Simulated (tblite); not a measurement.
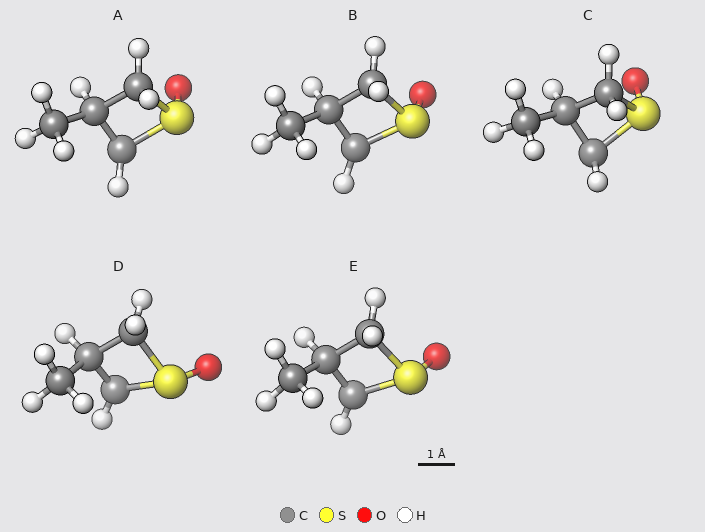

5 geometries from one relaxation of C$_{4}$H$_{7}$OS (multiplicity 2), in shuffled order. A ball-and-stick model, seen at a tilt.

All numbers below come from GFN2-xTB geometry optimisation, gas phase (tblite). 

> Put them in the order of the run, from the start to the converged end.

C, A, B, E, D. They are steps 0, 24, 32, 43, 96, at +76.8 kJ/mol, +18.9 kJ/mol, +13.0 kJ/mol, +5.04 kJ/mol relative to the last. The O atom moves most after the best rigid fit: 1.82 Å. By element the largest moves are O 1.82 Å, H 1.81 Å, S 0.81 Å, C 0.56 Å. Some distances before and after: C–S 1.807 → 1.875 Å, O–S 1.520 → 1.461 Å, C–S 1.808 → 1.761 Å, C–C 1.524 → 1.483 Å. Among the angles between lasting bonds that change: C–C–H 113.8° → 128.3°, S–C–H 115.4° → 129.7°, C–C–S 87.2° → 95.9°. Over 96 geometry steps the energy falls by 76.8 kJ/mol.

Run time: the GFN2-xTB geometry optimisation behind this (13 atoms in its input) took 0.4 s (wall time) on one thread of Arm Neoverse V2, with a peak memory of 0.18 GiB. The host was shared with other jobs, which can slow a run.
